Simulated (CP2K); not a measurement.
# UB3LYP/6-31G(d) (spherical functions) run of SiHCl2O2 (SMILES [O][Si](O)(Cl)Cl)

Aim: the vertical doublet–quartet gap of SiHCl2O2 at UB3LYP/6-31G* (spherical functions), from 2 runs. 

The calculation is run with CP2K 2026.2.

17 further runs of the same task are left out: 11 that didn't finish, 6 set aside as unsound or not needed. Runs told in other sessions of the task aren't counted.

## Step 1: Starting point

The species is SiHCl2O2 (6 atoms), meant as a doublet with charge 0. SMILES: `[O][Si](O)(Cl)Cl`. The shape is that of a PBE0-D4/def2-TZVP optimisation. This is one conformer, not always the lowest.

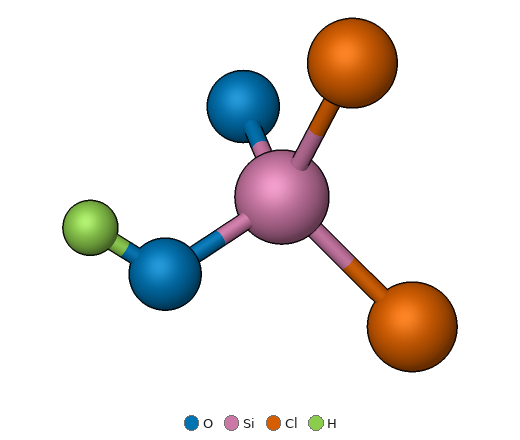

The structure, seen from a chosen angle (oxygen blue, silicon pink, chlorine orange, hydrogen green).

## Step 2: The energy at UB3LYP/6-31G(d) (spherical functions)

qs.inp reads:

```
&FORCE_EVAL
  METHOD QS
  &DFT
    BASIS_SET_FILE_NAME ./6_31gs.basis
    POTENTIAL_FILE_NAME POTENTIAL
    MULTIPLICITY 2
    LSD T
    &QS
      METHOD GAPW
      EPS_DEFAULT 1.0E-10
    &END QS
    &MGRID
      CUTOFF 280
      REL_CUTOFF 50
      NGRIDS 4
    &END MGRID
    &POISSON
      PERIODIC NONE
      POISSON_SOLVER MULTIPOLE
    &END POISSON
    &SCF
      SCF_GUESS ATOMIC
      EPS_SCF 1.0E-06
      MAX_SCF 60
      ADDED_MOS 3
      &DIAGONALIZATION
        ALGORITHM STANDARD
      &END DIAGONALIZATION
      &MIXING
        METHOD DIRECT_P_MIXING
        ALPHA 0.4
      &END MIXING
    &END SCF
    &XC
      &XC_FUNCTIONAL
        &HYB_GGA_XC_B3LYP
        &END HYB_GGA_XC_B3LYP
      &END XC_FUNCTIONAL
      &HF
        FRACTION 0.2
        &SCREENING
          EPS_SCHWARZ 1.0E-10
        &END SCREENING
        &MEMORY
          MAX_MEMORY 1050
        &END MEMORY
      &END HF
    &END XC
    &PRINT
      &MOMENTS
        PERIODIC F
        REFERENCE COM
        MAX_MOMENT 1
      &END MOMENTS
      &MO ON
        ENERGIES T
        OCCUPATION_NUMBERS T
        NDIGITS 6
        &EACH
          QS_SCF 0
        &END EACH
        ADD_LAST NUMERIC
      &END MO
      &LOWDIN ON
      &END LOWDIN
      &HIRSHFELD OFF
      &END HIRSHFELD
    &END PRINT
  &END DFT
  &SUBSYS
    &CELL
      ABC 9.8 9.9 9.9
      PERIODIC NONE
    &END CELL
    &COORD
      UNIT bohr
      O     -2.3169932     0.3418515     2.2895922
      Si    -0.5119268     0.0778567    -0.2337591
      O      1.9878029    -1.6172276     0.2171295
      Cl    -2.3024423    -1.4913719    -3.2049755
      Cl     0.2105155     3.8021290    -0.8205191
      H      3.0124124    -1.2343691     1.6652267
    &END COORD
    &TOPOLOGY
      &CENTER_COORDINATES
      &END CENTER_COORDINATES
    &END TOPOLOGY
    &KIND O
      BASIS_SET 6-31Gs
      POTENTIAL ALL
      LEBEDEV_GRID 194
      RADIAL_GRID 100
    &END KIND
    &KIND Si
      BASIS_SET 6-31Gs
      POTENTIAL ALL
      LEBEDEV_GRID 194
      RADIAL_GRID 100
    &END KIND
    &KIND Cl
      BASIS_SET 6-31Gs
      POTENTIAL ALL
      LEBEDEV_GRID 194
      RADIAL_GRID 100
    &END KIND
    &KIND H
      BASIS_SET 6-31Gs
      POTENTIAL ALL
      LEBEDEV_GRID 194
      RADIAL_GRID 100
    &END KIND
  &END SUBSYS
&END FORCE_EVAL

&GLOBAL
  PROJECT_NAME qs
  RUN_TYPE ENERGY
  PRINT_LEVEL MEDIUM
&END GLOBAL
```

Launch:

```bash
$ OMP_NUM_THREADS=1 cp2k.psmp qs.inp > qs.out
```

Output:

```text
CP2K| version string:                                       CP2K version 2026.2
[...]
 GLOBAL| Method name                                                        CP2K
[...]
 GLOBAL| Run type                                                         ENERGY
[...]
 DFT| Spin unrestricted (spin-polarized) Kohn-Sham calculation               UKS
 DFT| Multiplicity                                                             2
[...]
 DFT| Charge                                                                   0
[...]
 FUNCTIONAL| HYB_GGA_XC_B3LYP:
[...]
 QS| Method:                                                                GAPW
[...]
 QS| Density cutoff [a.u.]:                                                140.0
[...]
 QS| Relative density cutoff [a.u.]:                                        25.0
[...]
                             - Atoms:                                          6
[...]
                             - Spherical basis functions:                     84
[...]
 Number of electrons:                                                         33
[...]
     1 P_Mix/Diag. 0.40E+00    8.3     0.26092955     -1361.6656807943 -1.36E+03
[...]
    57 DIIS/Diag.  0.44E-06    2.5     0.00000095     -1361.0229063104 -5.46E-12
  *** SCF run converged in    57 steps ***
[...]
  Overlap energy of the core charge distribution:               0.00000015710727
  Self energy of the core charge distribution:               -670.57597445275246
  Core Hamiltonian energy:                                   -705.17627201724645
  Hartree energy:                                             168.57506828279514
  Exchange-correlation energy:                                -16.60558922854073
  Hartree-Fock Exchange energy:                               -18.48809904606989
[...]
  Ideal and single determinant S**2 :                    0.750000       0.753189
[...]
                     Mulliken Population Analysis
 #  Atom  Element  Kind  Atomic population (alpha,beta) Net charge  Spin moment
       1     O        1         4.614600     3.694490    -0.309089     0.920110
       2     Si       2         6.556354     6.594024     0.849622    -0.037670
       3     O        1         4.329908     4.314054    -0.643962     0.015854
       4     Cl       3         8.593593     8.583539    -0.177132     0.010054
       5     Cl       3         8.632742     8.540867    -0.173609     0.091875
       6     H        4         0.272804     0.273026     0.454170    -0.000222
 # Total charge and spin       33.000000    32.000000    -0.000000     1.000000
[...]
  Dipole moment [Debye]
    X=  0.1858009E+01 Y= -0.6371022E-01 Z=  0.9427429E+00  Total=      2.0844709
 ENERGY| Total FORCE_EVAL ( QS ) energy [hartree]          -1361.022906310395229
[...]
```

Run time: 2.5 min. Hardware: 1 thread of Arm Neoverse V1, shared host; peak memory 0.67 GiB.

## Step 3: The quartet, same level

qs.inp reads:

```
&GLOBAL
   PROJECT qs
   RUN_TYPE ENERGY
   PRINT_LEVEL MEDIUM
&END GLOBAL

&FORCE_EVAL
   METHOD Quickstep
   &DFT
      BASIS_SET_FILE_NAME ./6_31gs.basis
      POTENTIAL_FILE_NAME POTENTIAL
      MULTIPLICITY 4
      UKS T
      &QS
         METHOD GAPW
         EPS_DEFAULT 1.0E-10
      &END QS
      &MGRID
         CUTOFF 280
         REL_CUTOFF 50
         NGRIDS 4
      &END MGRID
      &POISSON
         PERIODIC NONE
         POISSON_SOLVER MULTIPOLE
      &END POISSON
      &SCF
         SCF_GUESS ATOMIC
         EPS_SCF 1.0E-05
         MAX_SCF 40
         &OT
            MINIMIZER CG
            PRECONDITIONER FULL_ALL
         &END OT
         &OUTER_SCF
            EPS_SCF 1.0E-05
            MAX_SCF 5
         &END OUTER_SCF
      &END SCF
      &XC
         &XC_FUNCTIONAL
            &HYB_GGA_XC_B3LYP
            &END HYB_GGA_XC_B3LYP
         &END XC_FUNCTIONAL
         &HF
            FRACTION 0.2
            &SCREENING
               EPS_SCHWARZ 1.0E-10
            &END SCREENING
            &MEMORY
               MAX_MEMORY 1050
            &END MEMORY
         &END HF
      &END XC
      &PRINT
         &MOMENTS
            PERIODIC F
            REFERENCE COM
            MAX_MOMENT 1
         &END MOMENTS
         &MO_CUBES
            NLUMO 2
            NHOMO -1
            WRITE_CUBE F
         &END MO_CUBES
         &LOWDIN ON
         &END LOWDIN
         &HIRSHFELD OFF
         &END HIRSHFELD
      &END PRINT
   &END DFT
   &SUBSYS
      &CELL
         ABC 9.8 9.9 9.9
         PERIODIC NONE
      &END CELL
      &COORD
         UNIT bohr
         O     -2.3169932     0.3418515     2.2895922
         Si    -0.5119268     0.0778567    -0.2337591
         O      1.9878029    -1.6172276     0.2171295
         Cl    -2.3024423    -1.4913719    -3.2049755
         Cl     0.2105155     3.8021290    -0.8205191
         H      3.0124124    -1.2343691     1.6652267
      &END COORD
      &TOPOLOGY
         &CENTER_COORDINATES
         &END CENTER_COORDINATES
      &END TOPOLOGY
      &KIND O
         BASIS_SET 6-31Gs
         POTENTIAL ALL
         LEBEDEV_GRID 194
         RADIAL_GRID 100
      &END KIND
      &KIND Si
         BASIS_SET 6-31Gs
         POTENTIAL ALL
         LEBEDEV_GRID 194
         RADIAL_GRID 100
      &END KIND
      &KIND Cl
         BASIS_SET 6-31Gs
         POTENTIAL ALL
         LEBEDEV_GRID 194
         RADIAL_GRID 100
      &END KIND
      &KIND H
         BASIS_SET 6-31Gs
         POTENTIAL ALL
         LEBEDEV_GRID 194
         RADIAL_GRID 100
      &END KIND
   &END SUBSYS
&END FORCE_EVAL
```

Launch:

```bash
$ OMP_NUM_THREADS=1 cp2k.psmp -i qs.inp -o qs.out
```

Output:

```text
CP2K| version string:                                       CP2K version 2026.2
[...]
 GLOBAL| Method name                                                        CP2K
[...]
 GLOBAL| Run type                                                         ENERGY
[...]
 DFT| Spin unrestricted (spin-polarized) Kohn-Sham calculation               UKS
 DFT| Multiplicity                                                             4
[...]
 DFT| Charge                                                                   0
[...]
 FUNCTIONAL| HYB_GGA_XC_B3LYP:
[...]
 QS| Method:                                                                GAPW
[...]
 QS| Density cutoff [a.u.]:                                                140.0
[...]
 QS| Relative density cutoff [a.u.]:                                        25.0
[...]
                             - Atoms:                                          6
[...]
                             - Spherical basis functions:                     84
[...]
 Number of electrons:                                                         34
[...]
     1 OT CG       0.15E+00    8.3     0.21264789     -1305.1787258264 -1.31E+03
[...]
    31 OT CG       0.39E+00    2.6     0.00000772     -1360.7403250565 -1.81E-07
  *** SCF run converged in    31 steps ***
[...]
  Overlap energy of the core charge distribution:               0.00000015710727
  Self energy of the core charge distribution:               -670.57597445275246
  Core Hamiltonian energy:                                   -704.95477154401476
  Hartree energy:                                             168.45491059077628
  Exchange-correlation energy:                                -16.57506400665325
  Hartree-Fock Exchange energy:                               -18.45237626661902
[...]
                     Mulliken Population Analysis
 #  Atom  Element  Kind  Atomic population (alpha,beta) Net charge  Spin moment
       1     O        1         4.695525     3.440959    -0.136484     1.254565
       2     Si       2         7.191315     6.519078     0.289607     0.672237
       3     O        1         4.336657     4.179840    -0.516497     0.156818
       4     Cl       3         8.690924     8.285016     0.024059     0.405908
       5     Cl       3         8.696539     8.311632    -0.008172     0.384907
       6     H        4         0.389039     0.263474     0.347487     0.125565
 # Total charge and spin       34.000000    31.000000     0.000000     3.000000
[...]
  Dipole moment [Debye]
    X=  0.6067219E+00 Y=  0.2034588E+00 Z=  0.1121998E+01  Total=      1.2916601
[...]
 HOMO - LUMO gap [eV] :    1.641912
 ENERGY| Total FORCE_EVAL ( QS ) energy [hartree]          -1360.740325056501888
[...]
```

Run time: 4.9 min. Hardware: 1 thread of Arm Neoverse V1, shared host; peak memory 0.66 GiB.

## Step 4: Outcome

At UB3LYP/6-31G* (spherical functions):

```
                                        quantity           value
                           doublet: total energy  -1361.02291 Eh
                          doublet: dipole moment          2.08 D
     doublet: HOMO energy (highest over α and β)        -8.97 eV
      doublet: LUMO energy (lowest over α and β)        -5.68 eV
                                   doublet: ⟨S²⟩           0.753
                           quartet: total energy  -1360.74033 Eh
                          quartet: dipole moment          1.29 D
     quartet: HOMO energy (highest over α and β)        -1.41 eV
                                   quartet: ⟨S²⟩           3.763
vertical energy of the quartet above the doublet        7.689 eV
```

**Reading.** At this shape the quartet lies 7.69 eV (742 kJ/mol) above the doublet.
